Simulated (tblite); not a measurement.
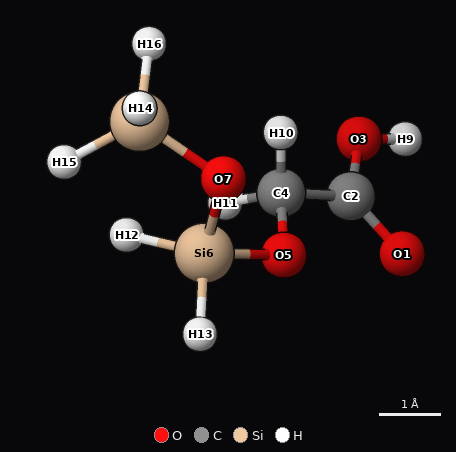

Starting structure of C$_{2}$H$_{8}$O$_{4}$Si$_{2}$. The picture is a ball-and-stick view, seen from a free direction.

Method: tblite, GFN2-xTB geometry optimisation, gas phase.

```xyz
16

O     3.3118   -0.3414    1.0535
C     2.7334    0.4591    0.2327
O     3.3851    1.5648   -0.2838
C     1.3208    0.1628   -0.1552
O     0.8431   -0.9795    0.4713
Si   -0.7784   -1.3533    0.0397
O    -1.8011   -0.2824    0.9038
Si   -3.0601    0.3431   -0.0747
H     4.3364    1.7997   -0.0472
H     0.7100    1.0573    0.0634
H     1.3265   -0.0620   -1.2560
H    -1.0494   -1.1804   -1.3944
H    -1.0153   -2.7712    0.4186
H    -4.2812    0.3209    0.7688
H    -3.2673   -0.4586   -1.3002
H    -2.7221    1.7301   -0.4101
```

### Where does the relaxation end?

The largest move after the best rigid fit is that of O7, 1.29 Å. Largest moves by element: O 1.29 Å, H 1.12 Å, Si 0.27 Å, C 0.18 Å. Among the contacts that change: Si6–Si8 2.846 → 3.207 Å, O5–Si6 1.719 → 1.619 Å, O7–Si8 1.713 → 1.619 Å, O1–C2 1.284 → 1.195 Å. Among the angles between lasting bonds that change: Si6–O7–Si8 112.2° → 164.0°, C4–O5–Si6 113.0° → 130.8°, C2–O3–H9 122.9° → 110.1°. Among other motions, groups turn about C4–O5 by about 25°. The energy falls by 147.3 kJ/mol in 72 geometry steps. The run took 0.41 s on 1 thread of Arm Neoverse V2, on a shared host.

Final geometry:

```xyz
16

O     3.2714   -0.3658    1.0402
C     2.7366    0.4165    0.3117
O     3.3526    1.5083   -0.1678
C     1.3148    0.3366   -0.2139
O     0.6308   -0.7095    0.3808
Si   -0.6659   -1.5430   -0.1136
O    -1.9576   -0.5925   -0.3377
Si   -3.2086    0.4109   -0.1150
H     4.2638    1.5511    0.1655
H     0.8168    1.2935   -0.0081
H     1.3728    0.2212   -1.3042
H    -0.4754   -2.1393   -1.4325
H    -0.8505   -2.4085    1.0316
H    -3.8064    0.1230    1.1865
H    -4.1201    0.1297   -1.2213
H    -2.6829    1.7768   -0.1720
```

The end point in the same view:

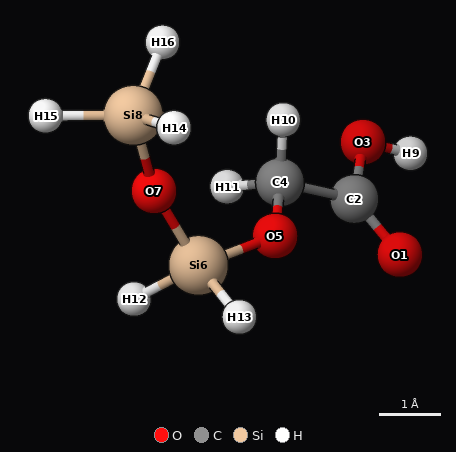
